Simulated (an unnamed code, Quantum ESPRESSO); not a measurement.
# H on hollow sites of Ta(110): the work function of the upper face at a withheld member of a series

**Set-up.** Quantum ESPRESSO 7.5, PBE, GBRV ultrasoft. Slabs of 3 layers, covered on the upper face; adsorbates and the top layer relax in a periodic cell, the rest is held (the clean slab relaxes both outer layers); a run under open boundaries (ESM, bc1) gives both vacuum levels. Cells of one to 9 surface sites carry the coverages, on meshes of like density; cold smearing of 0.02 Ry. The slabs take the lattice constants of the bulk relaxed by the same program. The series steps the coverage.

| coverage | work function of the upper face (eV) |
| --- | --- |
| 0 ML | 4.801 |
| 0.1111 ML | 4.751 |
| 0.1667 ML | 4.688 |
| 0.25 ML | 4.620 |
| 0.3333 ML | 4.655 |
| 0.5 ML | 4.414 |
| 0.6667 ML | 4.496 |
| 0.75 ML | 4.386 |

To predict: What is the work function of the upper face at 1 ML?

By hand: The rows at 0.6667 ML and 0.75 ML give a slope of (4.386 − (4.496))/(0.75 − (0.6667)) = −1.321, so a straight line gives 4.056 eV. A parabola through these and the row at 0.5 ML gives 3.452 eV.

**The withheld run.** 4.358 eV. The line misses by −0.302 and the parabola by −0.906 eV. The line does better here.

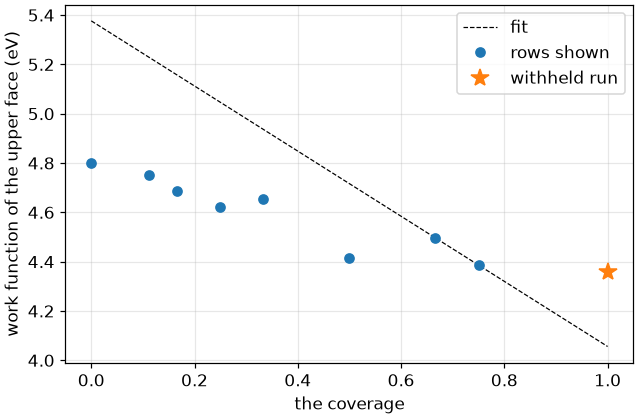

The rows shown, the fit and the withheld run.

**Limits.** Thin slabs, one site and one ordered pattern a coverage; no reconstruction or subsurface sites; meshes differ a little between cells.

Measured cost of this study's runs, whether or not they are used above (Quantum ESPRESSO's pw.x, PBE, 3 to 28 atoms, k-mesh 3×3×1 to 8×8×1, cutoff 40 Ry), all on 16 MPI ranks of Arm Neoverse V2, shared host:

| run | runs | wall time |
| --- | --- | --- |
| relaxation of atoms | 9 | 27 s to 32 min each |
| SCF | 9 | 15 s to 9.3 min each |
